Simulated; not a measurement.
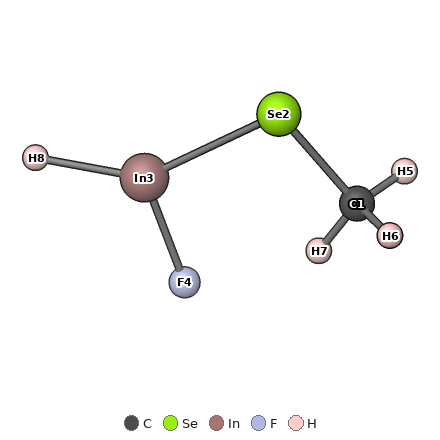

The system is CH4FInSe, SMILES C[Se][InH][F]; the picture shows the reference structure. Coordinates scanned: (1) angle Se2–C1–H5; (2) angle H7–C1–H6. Nothing is relaxed (all other coordinates rigid). The scan uses a 7 × 7 grid. Points are written as (first, second). All energies are given in kJ/mol relative to the lowest grid point. These are results of an electronic-structure code, RKS PBE-D4/def2-SVP, not measurements.

Its coordinates:

```csv
atom,x (Å),y (Å),z (Å)
C,-0.5258,1.2772,-0.4544
Se,-0.5568,0.5837,1.4092
In,0.5917,-1.5782,0.8566
F,0.9335,-1.4821,-1.1141
H,-1.5700,1.4491,-0.7727
H,0.0373,2.2280,-0.4559
H,-0.0364,0.5346,-1.1122
H,1.1266,-3.0122,1.6435
```

Range: angle Se2–C1–H5 from 83.0 to 133.0°; angle H7–C1–H6 from 85.6 to 135.6°.

> What landscape does the calculation give?

The lowest grid point is at (108.0°, 110.6°). No other kind of well shows on this grid. The highest grid point, (83.0°, 85.6°), lies 113 kJ/mol above the lowest. Round the minimum the valley is somewhat tilted: raising angle Se2–C1–H5 shifts the best value of angle H7–C1–H6 downwards (coupling k₁₂/√(k₁₁k₂₂) about 0.2).

| angle H7–C1–H6 ↓, angle Se2–C1–H5 → | 83.0 | 91.4 | 99.7 | 108.0 | 116.4 | 124.7 | 133.0 |
| --- | --- | --- | --- | --- | --- | --- | --- |
| 135.6 | 82 | 60 | 49 | 49 | 59 | 78 | 107 |
| 127.2 | 61 | 36 | 23 | 22 | 30 | 49 | 78 |
| 118.9 | 50 | 24 | 9 | 5 | 13 | 30 | 58 |
| 110.6 | 51 | 22 | 5 | 0 | 5 | 22 | 49 |
| 102.2 | 62 | 31 | 13 | 5 | 9 | 24 | 50 |
| 93.9 | 83 | 50 | 30 | 21 | 23 | 36 | 60 |
| 85.6 | 113 | 79 | 57 | 47 | 47 | 58 | 81 |

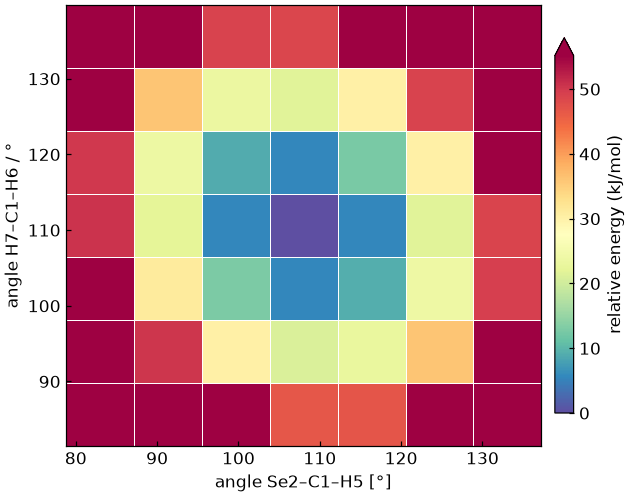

In the figure: one coloured cell a grid point, one colour for all values above the top of the scale.

Each point was launched as `dft run input.yaml --threads 1 --pin off --max-ram 2560MiB --backend cpu --events-out ev --progress --plain --runs-dir out`. The whole map (49 points run) took 11 min on 1 thread of Arm Neoverse V2 (shared host).
